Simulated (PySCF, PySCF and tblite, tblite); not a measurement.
# C4H9NO2: a path driven as rotation about a bond, and NMR exchange

How fast is rotation about a bond in C4H9NO2 (`CON(C)C(C)=O`), and when do the exchanging lines merge?

Computed with tblite 0.8.0 (tight binding) and PySCF 2.14.0 (DFT, with response routines of our own); each step states its level. Atoms count from 0 throughout.

## Step 1: The molecule as given

16 atoms, charge 0, multiplicity 1; geometry from: force field or distance geometry start.

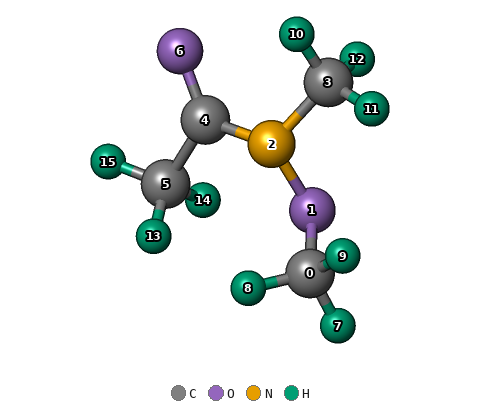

The starting geometry (carbon grey, oxygen purple, nitrogen amber, hydrogen teal), atoms numbered.

## Step 2: GFN2-xTB relaxation, start minimum

What the job is given:

```
{"job": {"xc": "GFN2-xTB", "basis": "xTB", "kind": "relax"}, "charge": 0, "multiplicity": 1}
C      1.648300    -1.189000    -0.064100
O      0.552500    -0.566600    -0.770600
N      0.124700     0.546000    -0.001900
C      0.554100     1.789500    -0.638200
C     -1.212900     0.466800     0.410900
C     -1.772800    -0.924700     0.567800
O     -1.901300     1.461200     0.648700
H      1.943000    -2.076600    -0.611700
H      1.339900    -1.485900     0.946200
H      2.491600    -0.507500    -0.008600
H      0.302400     2.629700     0.010900
H      1.632500     1.744300    -0.784100
H      0.040900     1.901900    -1.581400
H     -1.094800    -1.534200     1.180400
H     -1.917900    -1.379100    -0.406400
H     -2.737900    -0.867000     1.090800
```

Started as:

```
OMP_NUM_THREADS=1 python ens_run.py task.json out
```

The driver reads the study from task.json and runs its stages one after another.

Standard output:

```text
step      E/eV     max force
  0    -657.51608    1.883
  1    -657.57407    2.004
  2    -657.61368    0.490
  3    -657.63106    0.355
  4    -657.65262    0.436
  5    -657.66417    0.335
  6    -657.67690    0.232
  7    -657.68316    0.175
  8    -657.68868    0.169
  9    -657.69331    0.153
 10    -657.69705    0.131
 11    -657.69959    0.117
 12    -657.70173    0.131
 13    -657.70402    0.180
 14    -657.70627    0.166
 15    -657.70810    0.114
 16    -657.70975    0.111
 17    -657.71158    0.114
 18    -657.71377    0.162
 19    -657.71628    0.154
 20    -657.71877    0.124
 21    -657.72087    0.106
 22    -657.72246    0.081
 23    -657.72363    0.086
 24    -657.72457    0.097
 25    -657.72533    0.099
 26    -657.72584    0.061
 27    -657.72616    0.045
 28    -657.72643    0.037
 29    -657.72670    0.053
 30    -657.72696    0.045
 31    -657.72718    0.046
 32    -657.72740    0.049
 33    -657.72767    0.043
 34    -657.72796    0.044
 35    -657.72821    0.037
 36    -657.72842    0.037
 37    -657.72865    0.041
 38    -657.72896    0.044
 39    -657.72935    0.054
 40    -657.72978    0.047
 41    -657.73019    0.047
 42    -657.73062    0.058
 43    -657.73114    0.069
 44    -657.73178    0.066
 45    -657.73237    0.053
 46    -657.73295    0.057
 47    -657.73352    0.074
 48    -657.73423    0.065
 49    -657.73486    0.068
 50    -657.73547    0.057
 51    -657.73605    0.069
 52    -657.73689    0.085
 53    -657.73799    0.091
 54    -657.73900    0.083
 55    -657.73953    0.091
 56    -657.74040    0.092
 57    -657.74110    0.079
 58    -657.74198    0.051
 59    -657.74231    0.052
 60    -657.74302    0.066
 61    -657.74354    0.066
 62    -657.74393    0.051
 63    -657.74417    0.062
 64    -657.74433    0.030
 65    -657.74444    0.024
 66    -657.74449    0.025
 67    -657.74456    0.020
 68    -657.74461    0.016
 69    -657.74465    0.014
 70    -657.74470    0.018
 71    -657.74479    0.029
 72    -657.74494    0.040
 73    -657.74517    0.045
 74    -657.74547    0.036
 75    -657.74572    0.029
 76    -657.74591    0.031
 77    -657.74606    0.027
 78    -657.74618    0.020
 79    -657.74626    0.016
 80    -657.74630    0.013
 81    -657.74632    0.010
 82    -657.74634    0.020
 83    -657.74636    0.012
 84    -657.74637    0.009
 85    -657.74639    0.007
 86    -657.74640    0.009
 87    -657.74642    0.007
 88    -657.74642    0.008
 89    -657.74643    0.008
 90    -657.74644    0.009
 91    -657.74646    0.011
 92    -657.74647    0.010
 93    -657.74648    0.006
 94    -657.74649    0.006
 95    -657.74649    0.004
 96    -657.74649    0.005
 97    -657.74650    0.004
 98    -657.74650    0.004
 99    -657.74650    0.005
100    -657.74651    0.005
101    -657.74652    0.007
102    -657.74653    0.008
103    -657.74654    0.009
104    -657.74655    0.008
105    -657.74656    0.008
106    -657.74656    0.007
107    -657.74657    0.007
108    -657.74658    0.006
109    -657.74658    0.005
110    -657.74659    0.004
111    -657.74659    0.004
112    -657.74659    0.004
113    -657.74659    0.002
```

The energy fell by 0.231 eV, and the atoms moved 0.29 Å (root mean square).

## Step 3: Relaxed scan, rotation

What the job is given:

```
{"job": {"xc": "GFN2-xTB", "basis": "xTB", "coordinate": [["t", [5, 4, 2, 1], 0.25], ["t", [5, 4, 2, 3], 0.25], ["t", [6, 4, 2, 1], 0.25], ["t", [6, 4, 2, 3], 0.25]], "kind": "drive"}, "charge": 0, "multiplicity": 1}
C      1.592751    -1.148127    -0.157124
O      0.480726    -0.629831    -0.867421
N     -0.056405     0.516365    -0.280136
C      0.562764     1.766351    -0.645000
C     -1.195749     0.449397     0.457402
C     -1.761891    -0.937220     0.641927
O     -1.689612     1.452068     0.928703
H      1.852156    -2.068925    -0.674234
H      1.338127    -1.366279     0.883289
H      2.442762    -0.460783    -0.186927
H     -0.072568     2.560309    -0.259309
H      1.558986     1.853125    -0.205389
H      0.635873     1.840664    -1.731012
H     -1.157557    -1.493796     1.355829
H     -1.766020    -1.473735    -0.302991
H     -2.771942    -0.850639     1.030980
```

Standard output:

```text
point  coordinate     E/eV
  0     12.900     -657.69727
  1     27.200     -657.56202
  2     41.800     -657.35443
  3     57.500     -657.16835
  4     73.200     -657.05131
  5     88.800     -657.01555
  6    104.400     -657.05458
  7    119.800     -657.15369
  8    135.100     -657.30582
  9    149.900     -657.45523
 10    164.400     -657.55729
 11    178.900     -657.60654
```

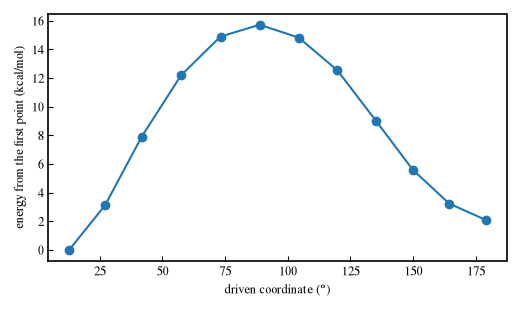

Energy along the scan.

## Step 4: Nudged elastic band, leg 1

The job, as its differences from that of step 3:

```diff
@@ -1,2 +1,2 @@
-{"job": {"xc": "GFN2-xTB", "basis": "xTB", "coordinate": [["t", [5, 4, 2, 1], 0.25], ["t", [5, 4, 2, 3], 0.25], ["t", [6, 4, 2, 1], 0.25], ["t", [6, 4, 2, 3], 0.25]], "kind": "drive"}, "charge": 0, "multiplicity": 1}
+{"job": {"xc": "GFN2-xTB", "basis": "xTB", "kind": "neb"}, "charge": 0, "multiplicity": 1}
 C      1.592751    -1.148127    -0.157124
```

Standard output:

```text
image   E - E0 / eV
  0       0.0000
  1       0.1629
  2       0.5842
  3       0.7164
  4       0.3969
  5       0.1586
  6       0.1131
```

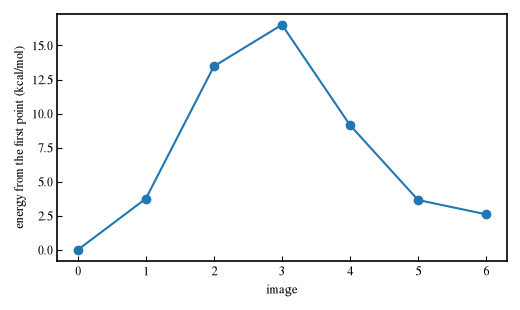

Energy along the band.

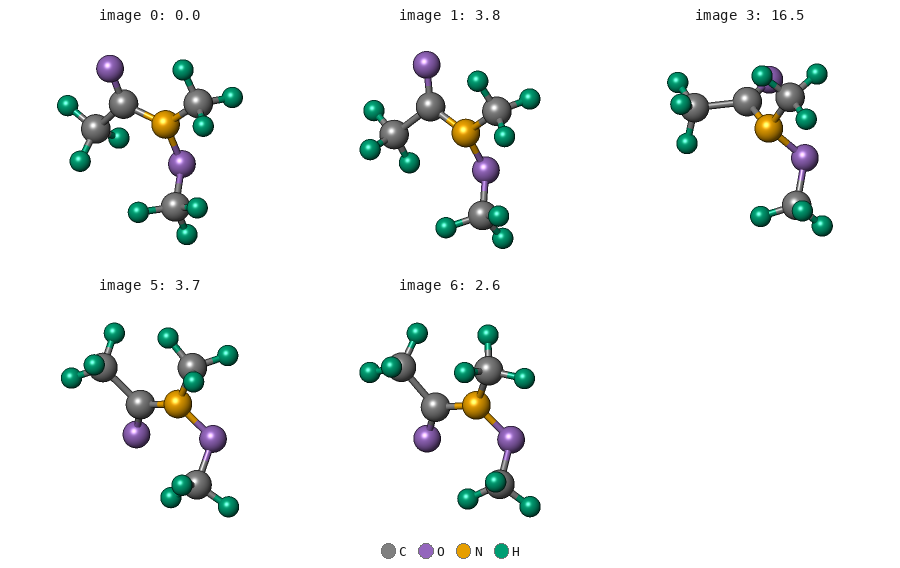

Images along the band, with energies in kcal/mol.

## Step 5: Saddle search, leg 1

What the job is given:

```
{"job": {"xc": "GFN2-xTB", "basis": "xTB", "kind": "saddle"}, "charge": 0, "multiplicity": 1}
C      1.770077    -1.261660    -0.638199
O      0.801604    -0.376407    -1.144274
N      0.146994     0.296003    -0.054946
C      0.476963     1.711116    -0.093666
C     -1.280987     0.075274    -0.196424
C     -1.857539    -0.484634     1.069351
O     -1.881723     0.267932    -1.210397
H      2.125385    -1.822231    -1.500325
H      1.339765    -1.947325     0.097757
H      2.603637    -0.720569    -0.178227
H     -0.002697     2.192931     0.756348
H      1.557520     1.810166    -0.004881
H      0.142956     2.185377    -1.022401
H     -1.477191     0.054313     1.931934
H     -1.521819    -1.518155     1.148698
H     -2.942946    -0.462131     1.039652
```

Standard output:

```text
step      E/eV     max force
  0    -657.03021   0.0590
  1    -657.02328   0.1261
  2    -657.02736   0.0603
  3    -657.02498   0.0449
  4    -657.02190   0.0662
  5    -657.02025   0.1102
  6    -657.02018   0.0507
  7    -657.02032   0.0226
  8    -657.02035   0.0260
  9    -657.02036   0.0179
 10    -657.02039   0.0024
lowest wavenumbers (cm-1): -96.2 49.6 105.2 143.4 183.8 204.5
```

Point group C1; 1 imaginary mode, 96i cm⁻¹, carried by O6, C5, C3. Steps downhill from it reached both ends.

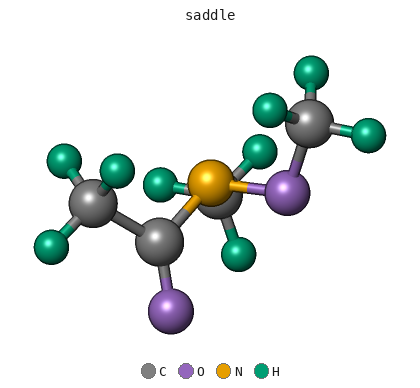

The saddle point.

## Step 6: Saddle search, other pyramid

What the job is given:

```
{"job": {"xc": "GFN2-xTB", "basis": "xTB", "kind": "saddle"}, "charge": 0, "multiplicity": 1}
C      0.940987     2.452042     0.720404
O      0.342868     1.241591     1.109553
N      0.173185     0.376972    -0.030106
C      0.900547    -0.859575     0.200512
C     -1.259439     0.135342    -0.156621
C     -1.788757    -0.568578     1.055090
O     -1.895691     0.451670    -1.116491
H      1.072218     3.011556     1.644703
H      0.301445     3.018177     0.035798
H      1.912615     2.282621     0.247244
H      0.790881    -1.476829    -0.689851
H      1.950813    -0.614028     0.345440
H      0.526887    -1.403263     1.073737
H     -1.480555    -0.030537     1.947974
H     -1.346578    -1.562019     1.100468
H     -2.870828    -0.649917     1.008191
```

Standard output:

```text
step      E/eV     max force
  0    -656.88672   0.5898
  1    -656.94936   0.3885
  2    -656.98662   0.3101
  3    -656.99865   0.5904
  4    -657.00114   0.1233
  5    -657.00749   0.1746
  6    -657.01226   0.0650
  7    -657.01363   0.1008
  8    -657.01412   0.0447
  9    -657.01413   0.0274
 10    -657.01388   0.1009
 11    -657.01440   0.0136
 12    -657.01441   0.0030
lowest wavenumbers (cm-1): -89.4 63.8 140.5 147.7 187.3 212.6
```

Point group C1; 1 imaginary mode, 89i cm⁻¹, carried by O6, C5, C3. Steps downhill from it reached both ends.

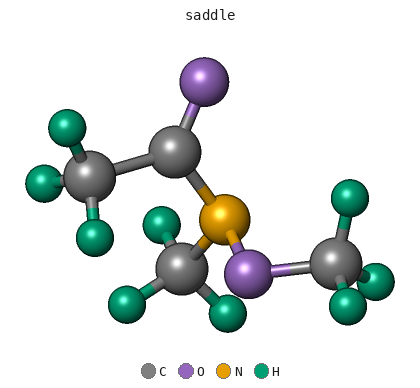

The saddle point.

## Step 7: Shieldings, start: PBE0/pcSseg-1

What the job is given:

```
{"job": {"kind": "nmr", "xc": "PBE0", "basis": "pcSseg-1", "pop": false}, "charge": 0, "multiplicity": 1}
C      1.592751    -1.148127    -0.157124
O      0.480726    -0.629831    -0.867421
N     -0.056405     0.516365    -0.280136
C      0.562764     1.766351    -0.645000
C     -1.195749     0.449397     0.457402
C     -1.761891    -0.937220     0.641927
O     -1.689612     1.452068     0.928703
H      1.852156    -2.068925    -0.674234
H      1.338127    -1.366279     0.883289
H      2.442762    -0.460783    -0.186927
H     -0.072568     2.560309    -0.259309
H      1.558986     1.853125    -0.205389
H      0.635873     1.840664    -1.731012
H     -1.157557    -1.493796     1.355829
H     -1.766020    -1.473735    -0.302991
H     -2.771942    -0.850639     1.030980
```

Standard output:

```text
coarse grid: 13160 points
cycle   1  E = -362.3062415396  dE =  1.017e+00  |g| = 9.455e-01  |ddm| = 3.413e+00
cycle   2  E = -361.6732914650  dE =  6.330e-01  |g| = 2.032e+00  |ddm| = 2.599e+00
cycle   3  E = -362.4691694216  dE = -7.959e-01  |g| = 2.174e-01  |ddm| = 2.053e+00
cycle   4  E = -362.4772320434  dE = -8.063e-03  |g| = 1.130e-01  |ddm| = 2.498e-01
cycle   5  E = -362.4794119469  dE = -2.180e-03  |g| = 3.014e-02  |ddm| = 8.507e-02
cycle   6  E = -362.4795843694  dE = -1.724e-04  |g| = 6.545e-03  |ddm| = 2.324e-02
cycle   7  E = -362.4795925817  dE = -8.212e-06  |g| = 1.666e-03  |ddm| = 5.707e-03
final grid: 126592 points
cycle   8  E = -362.5404869268  dE = -9.883e-06  |g| = 1.584e-02  |ddm| = 2.482e-02
cycle   9  E = -362.5403710759  dE =  1.159e-04  |g| = 2.963e-02  |ddm| = 2.971e-02
cycle  10  E = -362.5405328111  dE = -1.617e-04  |g| = 3.313e-03  |ddm| = 2.139e-02
cycle  11  E = -362.5405349428  dE = -2.132e-06  |g| = 4.386e-04  |ddm| = 2.349e-03
cycle  12  E = -362.5405349741  dE = -3.132e-08  |g| = 1.468e-04  |ddm| = 4.060e-04
cycle  13  E = -362.5405349783  dE = -4.228e-09  |g| = 3.570e-05  |ddm| = 1.335e-04
cycle  14  E = -362.5405349786  dE = -2.451e-10  |g| = 1.167e-05  |ddm| = 4.031e-05
converged SCF energy = -362.5405349786

GIAO shielding tensors (ppm)
atom      isotropic    diamagn.    paramagn.     s11        s22        s33       span
  0 C      126.098     246.626    -120.528     88.237    107.684    182.373     94.136
  1 O      197.462     394.442    -196.980     81.043    159.484    351.860    270.818
  2 N       54.576     329.518    -274.943    -10.226     64.001    109.952    120.178
  3 C      158.180     245.525     -87.345    131.353    156.311    186.877     55.525
  4 C       17.257     247.455    -230.198    -62.474     28.550     85.696    148.171
  5 C      166.077     250.436     -84.359    148.987    158.322    190.923     41.937
  6 O      -75.644     400.741    -476.386   -393.071   -133.416    299.553    692.624
  7 H       27.984      29.507      -1.523     24.715     25.071     34.165      9.449
  8 H       28.385      31.212      -2.827     24.151     27.638     33.367      9.216
  9 H       27.714      30.577      -2.863     23.530     26.399     33.213      9.683
 10 H       26.990      30.048      -3.059     21.653     27.410     31.906     10.254
 11 H       28.854      30.251      -1.397     23.661     27.968     34.932     11.271
 12 H       29.230      29.400      -0.170     24.448     27.306     35.935     11.488
 13 H       29.850      30.461      -0.611     25.915     29.548     34.087      8.171
 14 H       29.197      30.618      -1.421     24.532     30.101     32.957      8.425
 15 H       29.918      28.151       1.767     25.849     28.053     35.851     10.002
```

Wall time 8.7 s (1 thread of AMD EPYC 9R45, shared host); peak memory 0.76 GiB.

Key values: HOMO -7.02 eV, LUMO 0.90 eV; dipole 3.73 D.

## Step 8: Shieldings, saddle of leg 1: PBE0/pcSseg-1

What the job is given:

```
{"job": {"kind": "nmr", "xc": "PBE0", "basis": "pcSseg-1", "pop": false}, "charge": 0, "multiplicity": 1}
C      1.690681    -1.312656    -0.578803
O      0.806698    -0.352179    -1.098836
N      0.173185     0.376972    -0.030106
C      0.486444     1.789031    -0.168828
C     -1.259439     0.135342    -0.156621
C     -1.788757    -0.568578     1.055090
O     -1.895691     0.451670    -1.116491
H      2.152406    -1.772161    -1.450738
H      1.163484    -2.075576     0.002768
H      2.458541    -0.849849     0.047970
H      0.031764     2.311102     0.671698
H      1.567872     1.903020    -0.125508
H      0.110773     2.206335    -1.108227
H     -1.480555    -0.030537     1.947974
H     -1.346578    -1.562019     1.100468
H     -2.870828    -0.649917     1.008191
```

Standard output:

```text
coarse grid: 13160 points
cycle   1  E = -362.2902406268  dE =  8.966e-01  |g| = 9.131e-01  |ddm| = 3.398e+00
cycle   2  E = -361.7999413457  dE =  4.903e-01  |g| = 1.865e+00  |ddm| = 1.986e+00
cycle   3  E = -362.4453737876  dE = -6.454e-01  |g| = 1.776e-01  |ddm| = 1.488e+00
cycle   4  E = -362.4512161459  dE = -5.842e-03  |g| = 8.548e-02  |ddm| = 1.968e-01
cycle   5  E = -362.4524990363  dE = -1.283e-03  |g| = 2.789e-02  |ddm| = 6.822e-02
cycle   6  E = -362.4526352292  dE = -1.362e-04  |g| = 7.193e-03  |ddm| = 2.051e-02
cycle   7  E = -362.4526442765  dE = -9.047e-06  |g| = 1.770e-03  |ddm| = 5.156e-03
final grid: 126592 points
cycle   8  E = -362.5139708881  dE = -9.379e-06  |g| = 1.541e-02  |ddm| = 2.358e-02
cycle   9  E = -362.5138574575  dE =  1.134e-04  |g| = 2.929e-02  |ddm| = 2.731e-02
cycle  10  E = -362.5140141454  dE = -1.567e-04  |g| = 2.722e-03  |ddm| = 1.900e-02
cycle  11  E = -362.5140156253  dE = -1.480e-06  |g| = 3.943e-04  |ddm| = 1.754e-03
cycle  12  E = -362.5140156490  dE = -2.372e-08  |g| = 1.771e-04  |ddm| = 3.831e-04
cycle  13  E = -362.5140156547  dE = -5.684e-09  |g| = 3.442e-05  |ddm| = 1.440e-04
cycle  14  E = -362.5140156549  dE = -2.395e-10  |g| = 1.159e-05  |ddm| = 3.910e-05
converged SCF energy = -362.5140156549

GIAO shielding tensors (ppm)
atom      isotropic    diamagn.    paramagn.     s11        s22        s33       span
  0 C      123.198     244.562    -121.364     89.816     99.608    180.170     90.354
  1 O      184.176     395.089    -210.912     50.361    126.881    375.286    324.925
  2 N       78.092     324.039    -245.946    -41.342     75.697    199.923    241.266
  3 C      148.180     246.741     -98.561    130.474    133.443    180.622     50.148
  4 C      -10.305     248.838    -259.143   -117.782      7.917     78.950    196.732
  5 C      153.945     250.163     -96.218    132.141    139.725    189.969     57.828
  6 O     -268.690     399.906    -668.596   -738.631   -396.245    328.807   1067.438
  7 H       28.072      29.000      -0.928     24.406     25.344     34.466     10.060
  8 H       28.100      30.638      -2.538     24.090     26.741     33.469      9.379
  9 H       28.049      30.389      -2.340     24.199     26.471     33.476      9.277
 10 H       29.540      30.321      -0.781     25.268     27.743     35.609     10.341
 11 H       28.999      30.638      -1.639     25.097     28.005     33.896      8.799
 12 H       28.816      30.312      -1.495     24.814     27.302     34.333      9.519
 13 H       29.302      30.085      -0.783     26.007     29.280     32.618      6.611
 14 H       29.179      30.089      -0.910     26.115     29.163     32.258      6.143
 15 H       29.701      28.220       1.481     25.866     27.604     35.633      9.767
```

Wall time 8.5 s (1 thread of AMD EPYC 9R45, shared host); peak memory 0.77 GiB.

In short: HOMO -6.93 eV, LUMO -0.73 eV; dipole 3.05 D.

## Step 9: Shieldings, end: PBE0/pcSseg-1

What the job is given:

```
{"job": {"kind": "nmr", "xc": "PBE0", "basis": "pcSseg-1", "pop": false}, "charge": 0, "multiplicity": 1}
C      1.732476    -1.094417    -1.175277
O      0.738555    -0.135189    -1.492273
N     -0.031571     0.249837    -0.390468
C      0.280348     1.554829     0.136289
C     -0.974797    -0.606188     0.079526
C     -1.780115    -0.064744     1.240264
O     -1.137975    -1.711845    -0.387673
H      2.253773    -1.271809    -2.112854
H      1.279789    -2.023189    -0.822535
H      2.433149    -0.709018    -0.426932
H     -0.594498     2.206408     0.115825
H      0.659149     1.494670     1.160252
H      1.047979     1.988304    -0.501522
H     -1.133133     0.180276     2.079177
H     -2.489421    -0.828954     1.545115
H     -2.323155     0.828940     0.942818
```

Standard output:

```text
coarse grid: 13160 points
cycle   1  E = -362.2881465990  dE =  1.029e+00  |g| = 9.660e-01  |ddm| = 3.419e+00
cycle   2  E = -361.5955992365  dE =  6.925e-01  |g| = 2.117e+00  |ddm| = 2.832e+00
cycle   3  E = -362.4631108087  dE = -8.675e-01  |g| = 1.887e-01  |ddm| = 2.231e+00
cycle   4  E = -362.4692800670  dE = -6.169e-03  |g| = 1.007e-01  |ddm| = 2.182e-01
cycle   5  E = -362.4711615032  dE = -1.881e-03  |g| = 2.641e-02  |ddm| = 7.856e-02
cycle   6  E = -362.4712827944  dE = -1.213e-04  |g| = 7.256e-03  |ddm| = 2.153e-02
cycle   7  E = -362.4712927127  dE = -9.918e-06  |g| = 1.493e-03  |ddm| = 6.058e-03
final grid: 126592 points
cycle   8  E = -362.5330443259  dE = -2.281e-05  |g| = 1.588e-02  |ddm| = 2.748e-02
cycle   9  E = -362.5329276109  dE =  1.167e-04  |g| = 2.974e-02  |ddm| = 2.997e-02
cycle  10  E = -362.5330904021  dE = -1.628e-04  |g| = 3.378e-03  |ddm| = 2.163e-02
cycle  11  E = -362.5330926535  dE = -2.251e-06  |g| = 4.604e-04  |ddm| = 2.477e-03
cycle  12  E = -362.5330926875  dE = -3.402e-08  |g| = 1.792e-04  |ddm| = 4.767e-04
cycle  13  E = -362.5330926940  dE = -6.409e-09  |g| = 3.907e-05  |ddm| = 1.755e-04
cycle  14  E = -362.5330926943  dE = -3.024e-10  |g| = 1.225e-05  |ddm| = 4.513e-05
converged SCF energy = -362.5330926943

GIAO shielding tensors (ppm)
atom      isotropic    diamagn.    paramagn.     s11        s22        s33       span
  0 C      126.158     246.691    -120.532     90.618    105.277    182.581     91.962
  1 O      173.799     392.423    -218.624     25.123    131.644    364.630    339.507
  2 N       70.692     330.121    -259.430    -55.696     79.537    188.234    243.930
  3 C      147.380     246.427     -99.048    119.320    138.307    184.512     65.192
  4 C       20.254     246.458    -226.204    -71.929     47.992     84.698    156.626
  5 C      162.455     253.022     -90.568    140.853    157.950    188.561     47.708
  6 O      -92.426     400.993    -493.419   -412.938   -187.041    322.700    735.639
  7 H       28.192      29.006      -0.814     24.728     25.248     34.599      9.871
  8 H       27.051      30.597      -3.546     22.322     27.042     31.788      9.466
  9 H       28.288      30.822      -2.534     24.592     26.835     33.438      8.846
 10 H       28.373      30.241      -1.868     24.682     26.756     33.682      9.000
 11 H       28.335      30.939      -2.604     24.946     26.232     33.827      8.881
 12 H       28.402      29.925      -1.523     24.315     27.712     33.181      8.866
 13 H       29.968      31.238      -1.270     26.243     29.711     33.950      7.707
 14 H       29.731      28.472       1.260     25.755     28.006     35.433      9.679
 15 H       29.816      30.126      -0.311     25.956     29.338     34.153      8.197
```

Run time: 8.5 s. Hardware: 1 thread of AMD EPYC 9R45, shared host; peak memory 0.77 GiB.

This run: HOMO -6.95 eV, LUMO 0.91 eV; dipole 4.15 D.

(Part 1 of 2 ends here.)
